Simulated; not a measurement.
Molecular dynamics of SiH7OF (part 1 of 3)

The run: molecular dynamics of SiH7OF. Method and program: RKS PBE-D4/def2-SVP.

It belongs to a series of runs on one base structure; here: dynamics from the highest image of the converged band.

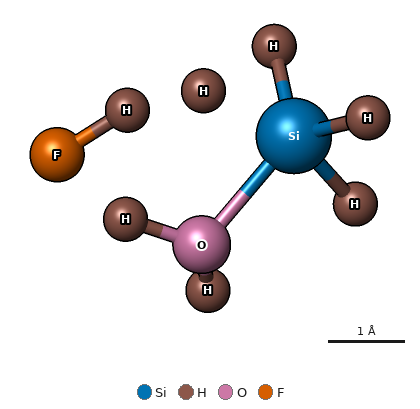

*The starting structure (ball-and-stick view, seen at a tilt).*

Bond lengths as drawn: F–H 1.13 Å, H–O 0.98 to 1.09 Å, H–Si 1.51 to 1.54 Å and O–Si 1.89 Å.

**Summary**

```tsv
quantity	value
outcome	finished
mean temperature over the second half	1028 K
trajectory	200 steps, 100 fs
ensemble	nve
temperature in the input	300.0 K
time step	0.5 fs
potential energy (last step)	−12739.4260 eV
mean-field energy (last step)	−12739.3374 eV
largest force (length of the vector) (last step)	1.545 eV/Å
hardware	2 threads of Arm Neoverse V1, 24 GiB of memory available, shared host
wall time	3.4 min (CPU time 6.6 min)
peak memory	0.16 GiB
```

So short a trajectory is not equilibrated.

**The input**
```yaml
crystal:
  periodic: [false, false, false]
  atoms:
    - { symbol: Si, position_ang: [-0.927166, 0.265244, 0.367912] }
    - { symbol: H, position_ang: [0.067412, -1.093648, 0.770352] }
    - { symbol: H, position_ang: [-1.827492, -0.659442, -0.408774] }
    - { symbol: H, position_ang: [-1.413795, 1.638763, -0.117812] }
    - { symbol: H, position_ang: [-1.218873, 0.349748, 1.843049] }
    - { symbol: H, position_ang: [1.357694, -0.066104, -0.612153] }
    - { symbol: O, position_ang: [0.74536, 0.793477, -0.339942] }
    - { symbol: H, position_ang: [0.846255, -1.387735, 0.131237] }
    - { symbol: F, position_ang: [1.694879, -1.338818, -0.620067] }
    - { symbol: H, position_ang: [0.675825, 1.498513, -1.013903] }
basis:
  gaussian: { orbitals: def2-SVP }
hamiltonian:
  xc: pbe
  dispersion: d4
md:
  timestep: 0.5
  n_steps: 200
  ensemble: nve
  temperature: 300.0
  initial_velocities: maxwell_boltzmann
  seed: 11726
```

Launched with:
```bash
dft run input.yaml --threads 2 --pin off --max-ram 3072MiB --backend cpu --events-out ev --progress --plain --runs-dir out
```

**Log**
```
Engine: dft, aarch64-unknown-linux-gnu
Functional definition: PBE
  parameter kappa = 0.804
  parameter beta = 0.06672455060314922
  exchange = pbe_x(kappa = kappa, mu = beta*pi^2/3)
  correlation = pbe_c(beta = beta)
893 factors; their error is unknown
mean field evaluation 1: about -12734.6220 eV, gradient 4.9e1 eV
mean field evaluation 2: about -12725.6557 eV, gradient 8.7e1 eV
mean field evaluation 4: about -12738.7223 eV, gradient 4.3e0 eV
mean field evaluation 8: about -12738.7477 eV, gradient 4.2e-2 eV
mean field evaluation 16: about -12738.6962 eV, gradient 5.6e-5 eV
mean field -12738.69618307 eV, -468.1384501295 hartree, gradient 5.6e-5 eV, S^2 0.000000; 0 other end points of the search recorded, 0 dependent functions left out
the calculation of the forces begins
reference -12738.69621477 eV, -468.1384512943 hartree; 19, 19 occupied and 62, 62 virtual orbitals, 893 factors
md step     0: t =     0.00 fs  T =   300.0 K  F+E_penalty+E_count = -12738.82914957 eV  E_kin = 0.310224 eV  conserved = -12738.51892557 eV  (24 SCF iters)
these checks for a lower state are left out or cut short: starts, cluster_reference, orbital_swaps, neighbouring_geometries, increment
893 factors; their error is unknown
mean field -12738.69096937 eV, -468.1382585294 hartree, gradient 8.6e-6 eV, S^2 0.000000; 0 other end points of the search recorded, 0 dependent functions left out
the calculation of the forces begins
reference -12738.69100105 eV, -468.1382596938 hartree; 19, 19 occupied and 62, 62 virtual orbitals, 893 factors
md step     1: t =     0.50 fs  T =   295.2 K  F+E_penalty+E_count = -12738.82408039 eV  E_kin = 0.305240 eV  conserved = -12738.51884058 eV  (29 SCF iters)
[... from here on the SCF iterations and repeated set-up lines of each step are left out, up to the last step ...]
md step     2: t =     1.00 fs  T =   281.7 K  F+E_penalty+E_count = -12738.80991203 eV  E_kin = 0.291258 eV  conserved = -12738.51865414 eV  (30 SCF iters)
md step     3: t =     1.50 fs  T =   262.1 K  F+E_penalty+E_count = -12738.78950496 eV  E_kin = 0.271075 eV  conserved = -12738.51842999 eV  (30 SCF iters)
md step     4: t =     2.00 fs  T =   239.9 K  F+E_penalty+E_count = -12738.76634014 eV  E_kin = 0.248111 eV  conserved = -12738.51822946 eV  (30 SCF iters)
md step     5: t =     2.50 fs  T =   218.0 K  F+E_penalty+E_count = -12738.74355277 eV  E_kin = 0.225457 eV  conserved = -12738.51809566 eV  (30 SCF iters)
md step     6: t =     3.00 fs  T =   198.4 K  F+E_penalty+E_count = -12738.72323498 eV  E_kin = 0.205186 eV  conserved = -12738.51804911 eV  (30 SCF iters)
md step     7: t =     3.50 fs  T =   181.8 K  F+E_penalty+E_count = -12738.70610941 eV  E_kin = 0.188025 eV  conserved = -12738.51808471 eV  (29 SCF iters)
md step     8: t =     4.00 fs  T =   167.7 K  F+E_penalty+E_count = -12738.69162283 eV  E_kin = 0.173452 eV  conserved = -12738.51817108 eV  (30 SCF iters)
md step     9: t =     4.50 fs  T =   154.9 K  F+E_penalty+E_count = -12738.67845722 eV  E_kin = 0.160201 eV  conserved = -12738.51825583 eV  (30 SCF iters)
md step    10: t =     5.00 fs  T =   142.2 K  F+E_penalty+E_count = -12738.66535321 eV  E_kin = 0.147070 eV  conserved = -12738.51828316 eV  (30 SCF iters)
md step    11: t =     5.50 fs  T =   129.3 K  F+E_penalty+E_count = -12738.65196049 eV  E_kin = 0.133738 eV  conserved = -12738.51822268 eV  (30 SCF iters)
md step    12: t =     6.00 fs  T =   117.2 K  F+E_penalty+E_count = -12738.63926990 eV  E_kin = 0.121173 eV  conserved = -12738.51809659 eV  (30 SCF iters)
md step    13: t =     6.50 fs  T =   107.6 K  F+E_penalty+E_count = -12738.62923931 eV  E_kin = 0.111261 eV  conserved = -12738.51797871 eV  (30 SCF iters)
md step    14: t =     7.00 fs  T =   102.2 K  F+E_penalty+E_count = -12738.62366364 eV  E_kin = 0.105714 eV  conserved = -12738.51794991 eV  (30 SCF iters)
md step    15: t =     7.50 fs  T =   101.5 K  F+E_penalty+E_count = -12738.62296331 eV  E_kin = 0.104924 eV  conserved = -12738.51803929 eV  (30 SCF iters)
md step    16: t =     8.00 fs  T =   104.0 K  F+E_penalty+E_count = -12738.62577036 eV  E_kin = 0.107575 eV  conserved = -12738.51819514 eV  (27 SCF iters)
md step    17: t =     8.50 fs  T =   107.7 K  F+E_penalty+E_count = -12738.62967252 eV  E_kin = 0.111343 eV  conserved = -12738.51832959 eV  (30 SCF iters)
md step    18: t =     9.00 fs  T =   110.4 K  F+E_penalty+E_count = -12738.63255622 eV  E_kin = 0.114183 eV  conserved = -12738.51837363 eV  (30 SCF iters)
md step    19: t =     9.50 fs  T =   111.6 K  F+E_penalty+E_count = -12738.63367020 eV  E_kin = 0.115356 eV  conserved = -12738.51831439 eV  (30 SCF iters)
md step    20: t =    10.00 fs  T =   111.9 K  F+E_penalty+E_count = -12738.63386082 eV  E_kin = 0.115673 eV  conserved = -12738.51818804 eV  (30 SCF iters)
md step    21: t =    10.50 fs  T =   113.1 K  F+E_penalty+E_count = -12738.63504999 eV  E_kin = 0.116999 eV  conserved = -12738.51805076 eV  (30 SCF iters)
md step    22: t =    11.00 fs  T =   117.4 K  F+E_penalty+E_count = -12738.63936412 eV  E_kin = 0.121409 eV  conserved = -12738.51795470 eV  (30 SCF iters)
md step    23: t =    11.50 fs  T =   126.1 K  F+E_penalty+E_count = -12738.64830524 eV  E_kin = 0.130371 eV  conserved = -12738.51793377 eV  (30 SCF iters)
md step    24: t =    12.00 fs  T =   139.4 K  F+E_penalty+E_count = -12738.66220011 eV  E_kin = 0.144201 eV  conserved = -12738.51799904 eV  (29 SCF iters)
md step    25: t =    12.50 fs  T =   156.5 K  F+E_penalty+E_count = -12738.68002065 eV  E_kin = 0.161884 eV  conserved = -12738.51813705 eV  (29 SCF iters)
md step    26: t =    13.00 fs  T =   175.3 K  F+E_penalty+E_count = -12738.69960313 eV  E_kin = 0.181292 eV  conserved = -12738.51831136 eV  (29 SCF iters)
md step    27: t =    13.50 fs  T =   193.2 K  F+E_penalty+E_count = -12738.71824481 eV  E_kin = 0.199778 eV  conserved = -12738.51846681 eV  (29 SCF iters)
md step    28: t =    14.00 fs  T =   207.9 K  F+E_penalty+E_count = -12738.73357794 eV  E_kin = 0.215033 eV  conserved = -12738.51854541 eV  (29 SCF iters)
md step    29: t =    14.50 fs  T =   218.5 K  F+E_penalty+E_count = -12738.74445453 eV  E_kin = 0.225939 eV  conserved = -12738.51851508 eV  (29 SCF iters)
md step    30: t =    15.00 fs  T =   225.3 K  F+E_penalty+E_count = -12738.75140555 eV  E_kin = 0.233008 eV  conserved = -12738.51839750 eV  (29 SCF iters)
md step    31: t =    15.50 fs  T =   230.2 K  F+E_penalty+E_count = -12738.75626963 eV  E_kin = 0.238001 eV  conserved = -12738.51826898 eV  (29 SCF iters)
md step    32: t =    16.00 fs  T =   234.8 K  F+E_penalty+E_count = -12738.76100841 eV  E_kin = 0.242790 eV  conserved = -12738.51821884 eV  (29 SCF iters)
md step    33: t =    16.50 fs  T =   239.9 K  F+E_penalty+E_count = -12738.76636965 eV  E_kin = 0.248086 eV  conserved = -12738.51828349 eV  (29 SCF iters)
md step    34: t =    17.00 fs  T =   244.6 K  F+E_penalty+E_count = -12738.77135180 eV  E_kin = 0.252935 eV  conserved = -12738.51841634 eV  (29 SCF iters)
md step    35: t =    17.50 fs  T =   247.0 K  F+E_penalty+E_count = -12738.77389238 eV  E_kin = 0.255367 eV  conserved = -12738.51852511 eV  (25 SCF iters)
md step    36: t =    18.00 fs  T =   245.4 K  F+E_penalty+E_count = -12738.77225652 eV  E_kin = 0.253719 eV  conserved = -12738.51853710 eV  (30 SCF iters)
md step    37: t =    18.50 fs  T =   239.6 K  F+E_penalty+E_count = -12738.76616183 eV  E_kin = 0.247723 eV  conserved = -12738.51843896 eV  (30 SCF iters)
md step    38: t =    19.00 fs  T =   230.9 K  F+E_penalty+E_count = -12738.75703018 eV  E_kin = 0.238761 eV  conserved = -12738.51826916 eV  (30 SCF iters)
md step    39: t =    19.50 fs  T =   221.8 K  F+E_penalty+E_count = -12738.74742656 eV  E_kin = 0.229338 eV  conserved = -12738.51808841 eV  (30 SCF iters)
md step    40: t =    20.00 fs  T =   214.8 K  F+E_penalty+E_count = -12738.74012346 eV  E_kin = 0.222172 eV  conserved = -12738.51795185 eV  (29 SCF iters)
md step    41: t =    20.50 fs  T =   212.1 K  F+E_penalty+E_count = -12738.73722920 eV  E_kin = 0.219336 eV  conserved = -12738.51789324 eV  (29 SCF iters)
md step    42: t =    21.00 fs  T =   214.4 K  F+E_penalty+E_count = -12738.73963911 eV  E_kin = 0.221718 eV  conserved = -12738.51792073 eV  (29 SCF iters)
md step    43: t =    21.50 fs  T =   221.3 K  F+E_penalty+E_count = -12738.74690093 eV  E_kin = 0.228884 eV  conserved = -12738.51801702 eV  (29 SCF iters)
md step    44: t =    22.00 fs  T =   231.5 K  F+E_penalty+E_count = -12738.75750103 eV  E_kin = 0.239360 eV  conserved = -12738.51814108 eV  (29 SCF iters)
md step    45: t =    22.50 fs  T =   243.0 K  F+E_penalty+E_count = -12738.76952881 eV  E_kin = 0.251293 eV  conserved = -12738.51823556 eV  (29 SCF iters)
md step    46: t =    23.00 fs  T =   254.7 K  F+E_penalty+E_count = -12738.78158720 eV  E_kin = 0.263342 eV  conserved = -12738.51824550 eV  (29 SCF iters)
md step    47: t =    23.50 fs  T =   266.4 K  F+E_penalty+E_count = -12738.79364748 eV  E_kin = 0.275501 eV  conserved = -12738.51814694 eV  (29 SCF iters)
md step    48: t =    24.00 fs  T =   279.9 K  F+E_penalty+E_count = -12738.80738719 eV  E_kin = 0.289411 eV  conserved = -12738.51797575 eV  (29 SCF iters)
md step    49: t =    24.50 fs  T =   297.6 K  F+E_penalty+E_count = -12738.82559753 eV  E_kin = 0.307769 eV  conserved = -12738.51782822 eV  (29 SCF iters)
md step    50: t =    25.00 fs  T =   321.9 K  F+E_penalty+E_count = -12738.85071326 eV  E_kin = 0.332902 eV  conserved = -12738.51781121 eV  (29 SCF iters)
md step    51: t =    25.50 fs  T =   353.2 K  F+E_penalty+E_count = -12738.88322908 eV  E_kin = 0.365262 eV  conserved = -12738.51796659 eV  (29 SCF iters)
md step    52: t =    26.00 fs  T =   389.6 K  F+E_penalty+E_count = -12738.92107541 eV  E_kin = 0.402833 eV  conserved = -12738.51824222 eV  (29 SCF iters, 3 dispersion substeps)
md step    53: t =    26.50 fs  T =   427.3 K  F+E_penalty+E_count = -12738.96043189 eV  E_kin = 0.441911 eV  conserved = -12738.51852121 eV  (26 SCF iters, 3 dispersion substeps)
md step    54: t =    27.00 fs  T =   463.0 K  F+E_penalty+E_count = -12738.99750202 eV  E_kin = 0.478815 eV  conserved = -12738.51868682 eV  (29 SCF iters, 3 dispersion substeps)
md step    55: t =    27.50 fs  T =   494.8 K  F+E_penalty+E_count = -12739.03028806 eV  E_kin = 0.511620 eV  conserved = -12738.51866814 eV  (29 SCF iters, 3 dispersion substeps)
md step    56: t =    28.00 fs  T =   523.4 K  F+E_penalty+E_count = -12739.05964520 eV  E_kin = 0.541187 eV  conserved = -12738.51845844 eV  (29 SCF iters, 3 dispersion substeps)
md step    57: t =    28.50 fs  T =   552.3 K  F+E_penalty+E_count = -12739.08929205 eV  E_kin = 0.571163 eV  conserved = -12738.51812926 eV  (29 SCF iters, 3 dispersion substeps)
md step    58: t =    29.00 fs  T =   586.8 K  F+E_penalty+E_count = -12739.12460100 eV  E_kin = 0.606772 eV  conserved = -12738.51782895 eV  (29 SCF iters, 3 dispersion substeps)
md step    59: t =    29.50 fs  T =   631.0 K  F+E_penalty+E_count = -12739.17026213 eV  E_kin = 0.652527 eV  conserved = -12738.51773538 eV  (29 SCF iters, 3 dispersion substeps)
md step    60: t =    30.00 fs  T =   686.3 K  F+E_penalty+E_count = -12739.22763645 eV  E_kin = 0.709690 eV  conserved = -12738.51794660 eV  (28 SCF iters, 3 dispersion substeps)
md step    61: t =    30.50 fs  T =   749.4 K  F+E_penalty+E_count = -12739.29334321 eV  E_kin = 0.774938 eV  conserved = -12738.51840488 eV  (28 SCF iters, 3 dispersion substeps)
md step    62: t =    31.00 fs  T =   813.5 K  F+E_penalty+E_count = -12739.36018350 eV  E_kin = 0.841262 eV  conserved = -12738.51892106 eV  (27 SCF iters, 3 dispersion substeps)
md step    63: t =    31.50 fs  T =   871.1 K  F+E_penalty+E_count = -12739.42002173 eV  E_kin = 0.900737 eV  conserved = -12738.51928424 eV  (28 SCF iters, 3 dispersion substeps)
md step    64: t =    32.00 fs  T =   916.4 K  F+E_penalty+E_count = -12739.46703568 eV  E_kin = 0.947671 eV  conserved = -12738.51936485 eV  (27 SCF iters, 3 dispersion substeps)
md step    65: t =    32.50 fs  T =   948.3 K  F+E_penalty+E_count = -12739.49978190 eV  E_kin = 0.980628 eV  conserved = -12738.51915367 eV  (27 SCF iters, 3 dispersion substeps)
md step    66: t =    33.00 fs  T =   969.6 K  F+E_penalty+E_count = -12739.52136441 eV  E_kin = 1.002606 eV  conserved = -12738.51875819 eV  (27 SCF iters, 3 dispersion substeps)
md step    67: t =    33.50 fs  T =   985.8 K  F+E_penalty+E_count = -12739.53779394 eV  E_kin = 1.019443 eV  conserved = -12738.51835133 eV  (27 SCF iters, 3 dispersion substeps)
md step    68: t =    34.00 fs  T =  1003.1 K  F+E_penalty+E_count = -12739.55532567 eV  E_kin = 1.037234 eV  conserved = -12738.51809140 eV  (27 SCF iters, 3 dispersion substeps)
md step    69: t =    34.50 fs  T =  1025.0 K  F+E_penalty+E_count = -12739.57801448 eV  E_kin = 1.059965 eV  conserved = -12738.51804968 eV  (27 SCF iters, 3 dispersion substeps)
md step    70: t =    35.00 fs  T =  1052.5 K  F+E_penalty+E_count = -12739.60658716 eV  E_kin = 1.088393 eV  conserved = -12738.51819416 eV  (27 SCF iters, 3 dispersion substeps)
md step    71: t =    35.50 fs  T =  1083.5 K  F+E_penalty+E_count = -12739.63886729 eV  E_kin = 1.120426 eV  conserved = -12738.51844114 eV  (27 SCF iters, 3 dispersion substeps)
md step    72: t =    36.00 fs  T =  1114.4 K  F+E_penalty+E_count = -12739.67104144 eV  E_kin = 1.152327 eV  conserved = -12738.51871433 eV  (25 SCF iters, 3 dispersion substeps)
md step    73: t =    36.50 fs  T =  1141.0 K  F+E_penalty+E_count = -12739.69888696 eV  E_kin = 1.179920 eV  conserved = -12738.51896721 eV  (27 SCF iters, 3 dispersion substeps)
md step    74: t =    37.00 fs  T =  1159.9 K  F+E_penalty+E_count = -12739.71861498 eV  E_kin = 1.199455 eV  conserved = -12738.51916014 eV  (27 SCF iters, 3 dispersion substeps)
md step    75: t =    37.50 fs  T =  1168.5 K  F+E_penalty+E_count = -12739.72758911 eV  E_kin = 1.208356 eV  conserved = -12738.51923308 eV  (27 SCF iters, 3 dispersion substeps)
md step    76: t =    38.00 fs  T =  1166.4 K  F+E_penalty+E_count = -12739.72527339 eV  E_kin = 1.206165 eV  conserved = -12738.51910818 eV  (27 SCF iters, 3 dispersion substeps)
md step    77: t =    38.50 fs  T =  1156.1 K  F+E_penalty+E_count = -12739.71429193 eV  E_kin = 1.195535 eV  conserved = -12738.51875660 eV  (27 SCF iters, 3 dispersion substeps)
md step    78: t =    39.00 fs  T =  1143.4 K  F+E_penalty+E_count = -12739.70062180 eV  E_kin = 1.182326 eV  conserved = -12738.51829546 eV  (27 SCF iters, 3 dispersion substeps)
md step    79: t =    39.50 fs  T =  1134.9 K  F+E_penalty+E_count = -12739.69157564 eV  E_kin = 1.173569 eV  conserved = -12738.51800619 eV  (27 SCF iters, 3 dispersion substeps)
md step    80: t =    40.00 fs  T =  1134.8 K  F+E_penalty+E_count = -12739.69158481 eV  E_kin = 1.173449 eV  conserved = -12738.51813615 eV  (27 SCF iters, 3 dispersion substeps)
md step    81: t =    40.50 fs  T =  1141.2 K  F+E_penalty+E_count = -12739.69870552 eV  E_kin = 1.180076 eV  conserved = -12738.51862992 eV  (27 SCF iters, 3 dispersion substeps)
md step    82: t =    41.00 fs  T =  1147.3 K  F+E_penalty+E_count = -12739.70554078 eV  E_kin = 1.186409 eV  conserved = -12738.51913196 eV  (28 SCF iters, 3 dispersion substeps)
md step    83: t =    41.50 fs  T =  1146.1 K  F+E_penalty+E_count = -12739.70445085 eV  E_kin = 1.185150 eV  conserved = -12738.51930047 eV  (27 SCF iters, 3 dispersion substeps)
md step    84: t =    42.00 fs  T =  1134.9 K  F+E_penalty+E_count = -12739.69262459 eV  E_kin = 1.173549 eV  conserved = -12738.51907534 eV  (27 SCF iters, 3 dispersion substeps)
md step    85: t =    42.50 fs  T =  1116.4 K  F+E_penalty+E_count = -12739.67312797 eV  E_kin = 1.154472 eV  conserved = -12738.51865626 eV  (27 SCF iters, 3 dispersion substeps)
md step    86: t =    43.00 fs  T =  1096.4 K  F+E_penalty+E_count = -12739.65208667 eV  E_kin = 1.133788 eV  conserved = -12738.51829858 eV  (27 SCF iters, 3 dispersion substeps)
md step    87: t =    43.50 fs  T =  1080.0 K  F+E_penalty+E_count = -12739.63491650 eV  E_kin = 1.116781 eV  conserved = -12738.51813507 eV  (27 SCF iters, 3 dispersion substeps)
md step    88: t =    44.00 fs  T =  1069.6 K  F+E_penalty+E_count = -12739.62423518 eV  E_kin = 1.106093 eV  conserved = -12738.51814231 eV  (27 SCF iters, 3 dispersion substeps)
md step    89: t =    44.50 fs  T =  1065.5 K  F+E_penalty+E_count = -12739.62007231 eV  E_kin = 1.101851 eV  conserved = -12738.51822132 eV  (28 SCF iters, 3 dispersion substeps)
md step    90: t =    45.00 fs  T =  1066.6 K  F+E_penalty+E_count = -12739.62127184 eV  E_kin = 1.102973 eV  conserved = -12738.51829836 eV  (28 SCF iters, 3 dispersion substeps)
md step    91: t =    45.50 fs  T =  1071.7 K  F+E_penalty+E_count = -12739.62659833 eV  E_kin = 1.108226 eV  conserved = -12738.51837195 eV  (26 SCF iters, 3 dispersion substeps)
md step    92: t =    46.00 fs  T =  1079.5 K  F+E_penalty+E_count = -12739.63481437 eV  E_kin = 1.116324 eV  conserved = -12738.51849078 eV  (27 SCF iters, 3 dispersion substeps)
md step    93: t =    46.50 fs  T =  1088.3 K  F+E_penalty+E_count = -12739.64405685 eV  E_kin = 1.125378 eV  conserved = -12738.51867920 eV  (27 SCF iters, 3 dispersion substeps)
md step    94: t =    47.00 fs  T =  1095.4 K  F+E_penalty+E_count = -12739.65157934 eV  E_kin = 1.132711 eV  conserved = -12738.51886878 eV  (28 SCF iters, 3 dispersion substeps)
md step    95: t =    47.50 fs  T =  1098.5 K  F+E_penalty+E_count = -12739.65485073 eV  E_kin = 1.135954 eV  conserved = -12738.51889698 eV  (27 SCF iters, 3 dispersion substeps)
md step    96: t =    48.00 fs  T =  1097.8 K  F+E_penalty+E_count = -12739.65389234 eV  E_kin = 1.135254 eV  conserved = -12738.51863840 eV  (27 SCF iters, 3 dispersion substeps)
md step    97: t =    48.50 fs  T =  1097.3 K  F+E_penalty+E_count = -12739.65291222 eV  E_kin = 1.134723 eV  conserved = -12738.51818896 eV  (27 SCF iters, 3 dispersion substeps)
md step    98: t =    49.00 fs  T =  1103.2 K  F+E_penalty+E_count = -12739.65866638 eV  E_kin = 1.140781 eV  conserved = -12738.51788568 eV  (27 SCF iters, 3 dispersion substeps)
md step    99: t =    49.50 fs  T =  1119.4 K  F+E_penalty+E_count = -12739.67551645 eV  E_kin = 1.157503 eV  conserved = -12738.51801300 eV  (27 SCF iters, 3 dispersion substeps)
md step   100: t =    50.00 fs  T =  1143.9 K  F+E_penalty+E_count = -12739.70139718 eV  E_kin = 1.182911 eV  conserved = -12738.51848641 eV  (27 SCF iters, 3 dispersion substeps)
md step   101: t =    50.50 fs  T =  1170.2 K  F+E_penalty+E_count = -12739.72903642 eV  E_kin = 1.210098 eV  conserved = -12738.51893890 eV  (28 SCF iters, 3 dispersion substeps)
md step   102: t =    51.00 fs  T =  1191.5 K  F+E_penalty+E_count = -12739.75121421 eV  E_kin = 1.232106 eV  conserved = -12738.51910860 eV  (28 SCF iters, 3 dispersion substeps)
md step   103: t =    51.50 fs  T =  1204.7 K  F+E_penalty+E_count = -12739.76473243 eV  E_kin = 1.245708 eV  conserved = -12738.51902470 eV  (28 SCF iters, 3 dispersion substeps)
```
